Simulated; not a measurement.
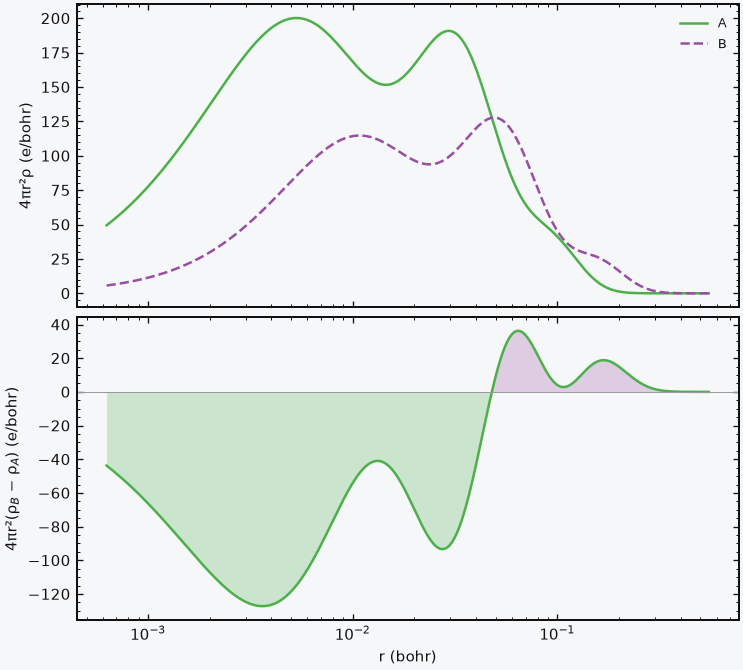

Two nuclei with the same 13 electrons, [Ne] 3s2 3p1 (3p1/2: 1), were computed: Cn⁹⁹⁺; Hg⁶⁷⁺. Method: Dirac Kohn-Sham, PBE, spin-unpolarised, spherical densities, point nucleus; computed with the in-house radial solver.

The plot shows both radial densities and the radial density of run B less that of run A; on the logarithmic r axis, areas aren't charges.

**Assign A and B and describe the change of the density.**

A is Cn⁹⁹⁺; B is Hg⁶⁷⁺. B holds 3.1 electrons more than A where the difference is positive (most at r = 0.064 bohr) and 3.1 electrons fewer where it is negative (most at r = 0.0036 bohr), with no net change. The larger nuclear charge draws every shell in.

Time and hardware: two timed runs behind this took 0.05 s of wall time each, on one thread (processor not recorded).
